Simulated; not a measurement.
# Nd2H3: one candidate of a structure search

Aim: relax a trial structure of Nd2H3 and see where it ends.

Method: DFT PBE, scalar-relativistic, plane waves, PAW; 4f electrons in the core of a trivalent norm-conserving potential.

## (1) The starting structure

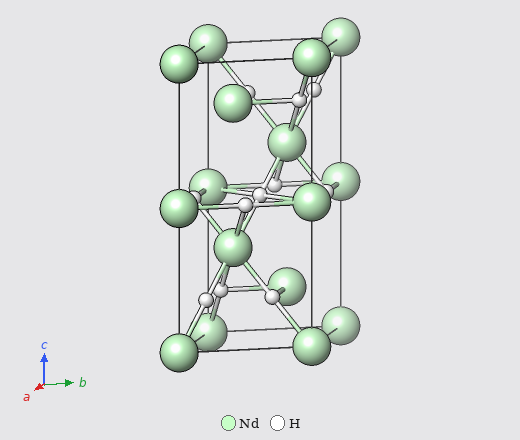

Start, viewed slightly off an axis; neodymium light green, hydrogen white. Atoms on the faces are drawn again on the opposite ones. The cell drawn here is the conventional one.

As a file:

```
Nd H
1.0
     2.65614    1.53352    3.70973
    -2.65614    1.53352    3.70973
     0.00000   -3.06704    3.70973
Nd H
2 3
Cartesian
  0.0000 0.0000 5.5646
  0.0000 0.0000 0.0000
  0.0000 -1.5335 1.8549
  1.3281 0.7668 1.8549
  -1.3281 0.7668 1.8549
```

The cell is invented: random cell by space group and Wyckoff sites (R-3m, No. 166). Its size is a rough estimate.

## (2) A first look at the guess

input.yaml

```yaml
crystal:
  lattice:
    - [2.65613642, 1.53352108, 3.70972842]
    - [-2.65613642, 1.53352108, 3.70972842]
    - [0.0, -3.06704216, 3.70972842]
  atoms:
    - { symbol: Nd, position: [0.5, 0.5, 0.5] }
    - { symbol: Nd, position: [0.0, 0.0, 0.0] }
    - { symbol: H, position: [0.0, 0.0, 0.5] }
    - { symbol: H, position: [0.5, 0.0, 0.0] }
    - { symbol: H, position: [0.0, 0.5, 0.0] }
basis:
  ecutwfc: 660
kpoints:
  mp_grid: { grid: [6, 6, 6] }
hamiltonian:
  xc: pbe
  pseudopotentials:
    kind: paw
    paw: { Nd: "pseudopotentials/pbe/nc/lanthanide_3plus/Nd.nc.paw" }
scf:
  occupations: { method: gaussian, width: 0.1 }
  lower_state_search: "off"
output:
  forces: true
  stress: true
  eigenvalues: true
```

The run is started by

```bash
$ dft run input.yaml --threads 1 --pin off --max-ram 2560MiB --backend cpu --events-out ev --progress --plain --runs-dir out
```

What it wrote (excerpt; [...] marks lines left out):

```text
Warning: RAYON_NUM_THREADS=1 ignored (pool sized by the plan → 1); use --threads N
Nd: read from a norm-conserving record beside PAW files; such a site has no one-centre terms, and under a hybrid no exact exchange with its core (scaled_semilocal), whatever hamiltonian.pseudopotentials.frozen_core_exchange says
[...]
Pseudopotentials: kind: paw
Pseudopotential: Nd, nc, valence charge 11, recommended cutoff 653.07327 eV (normal), <dir>
Pseudopotential: H, paw, valence charge 1, recommended cutoff 420 eV (normal), H.paw
Functional definition: PBE
[...]
Crystal: 5 atoms, lattice volume = 90.664 Å³
Basis set: ecut = 660 eV, 3453 PW (Γ), exchange–correlation on 90×90×90 points (8 copies of the dense FFT grid, shifted against one another)
[...]
Fermi energy:    8.118866 eV
[...]
--- Forces (eV/Å), atoms counted from 1 ---
  atom   1  Nd     0.00000000     0.00000000     0.00000000
  atom   2  Nd     0.00000000    -0.00000000    -0.00000000
  atom   3  H      0.00000000     0.00000000     0.00000000
  atom   4  H      0.00000000     0.00000000     0.00000000
  atom   5  H     -0.00000000    -0.00000000     0.00000000
[...]
--- Stress (GPa, compression-positive) ---
       -4.497403      -0.000000      -0.000000
       -0.000000      -4.497403       0.000000
       -0.000000       0.000000      -3.873548
  P = ⅓ Tr σ = -4.2895 GPa (-42.895 kbar)
--- Band table (eV; the first three rows and the last of 32) ---
  k-point 0: bands = ["-30.4571", "-29.8876", "-11.6321", "-11.6321", "-11.5455", "-10.9092", "-10.9092", "-10.8756", "1.8719", "4.1075", "4.1075", "7.4394", "7.4988", "7.4988", "12.2082", "12.2082", "12.3591", "12.5532"]
[...]
```

Wall time 5.3 s (1 thread of Arm Neoverse V1, shared host); peak memory 0.36 GiB.

From the probe: pressure -4.3 GPa, largest force 0.00 eV/Å, gap on this mesh none (metal). A guess like this is first relaxed loosely on the coarse mesh.

[end of part 1 of 3]
